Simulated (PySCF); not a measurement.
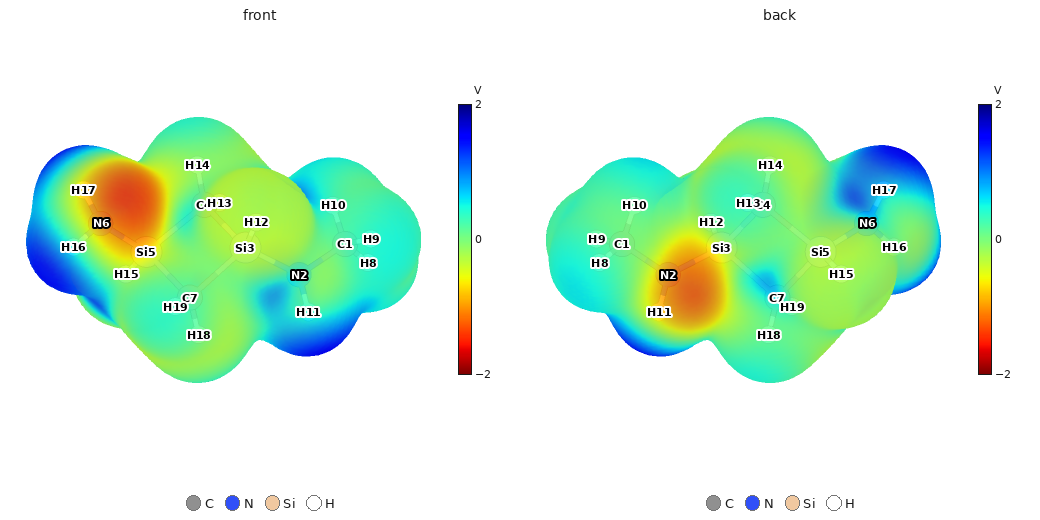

The picture shows: C₃H₁₂N₂Si₂. The molecular electrostatic potential painted on the density surface at 0.002 e/bohr³, seen from the front and from behind; the colour scale runs from red (negative) to blue (positive).

Geometry: GFN2-xTB.

Computed with CAM-B3LYP/def2-SVPD, SCF density, gas phase in PySCF 2.14.0.

```tsv
atom	x (Å)	y (Å)	z (Å)
C	3.0649	0.6146	-0.2139
N	2.0270	-0.3518	0.0449
Si	0.5301	0.1052	0.7631
C	-0.6282	0.9857	-0.4762
Si	-1.8860	-0.4439	-0.3239
N	-3.2085	0.0819	0.6539
C	-0.6516	-1.3915	0.7760
H	3.7520	0.2377	-0.9741
H	3.6434	0.8635	0.6836
H	2.6031	1.5278	-0.5818
H	2.4125	-1.2436	0.3174
H	0.6328	0.8038	2.0568
H	-0.2136	1.0972	-1.4738
H	-0.9939	1.9605	-0.1689
H	-2.2439	-1.1045	-1.5907
H	-3.8079	-0.6233	1.0509
H	-3.7704	0.8471	0.3177
H	-0.2484	-2.2883	0.3165
H	-1.0233	-1.6688	1.7565
```

### Describe the electrostatic potential map.

The most negative region (about −1.4 V) lies over N6, the most positive (about +1.5 V) over H11, H16 and H17. N6 is a likely acceptor of a hydrogen bond.

The TDDFT CAM-B3LYP/def2-SVPD run behind this (19 atoms in its input) took 2.1 min on one thread of Arm Neoverse N1, with a peak memory of 1.1 GiB. The host was shared with other jobs.
